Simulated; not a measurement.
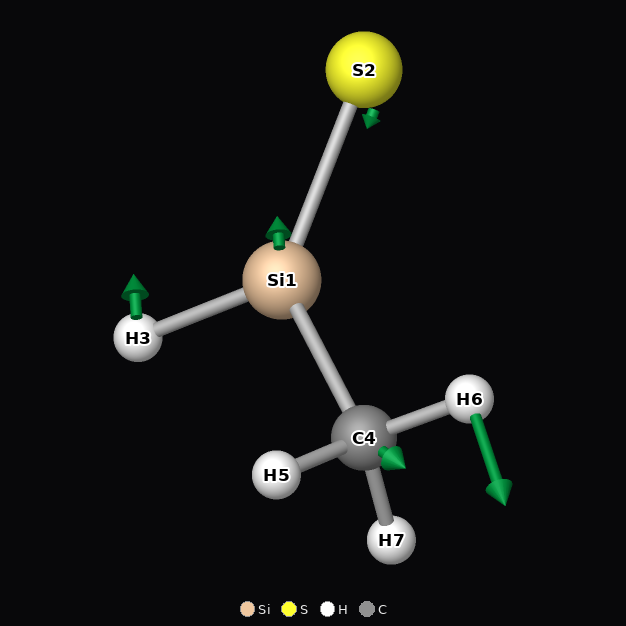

The arrows show one normal mode. Harmonic vibrations computed with RKS PBE0-D4/def2-TZVP at a stationary point of the same level.

**Estimate its harmonic wavenumber.**

803 cm⁻¹; it is mode 7 of 15 counted from the lowest.

Run time: the PBE0-D4/def2-TZVP vibrational analysis behind this (7 atoms in its input) took 17 s (wall time) on 4 threads of Intel Xeon 6975P-C. The host was shared, and the program was a development build.
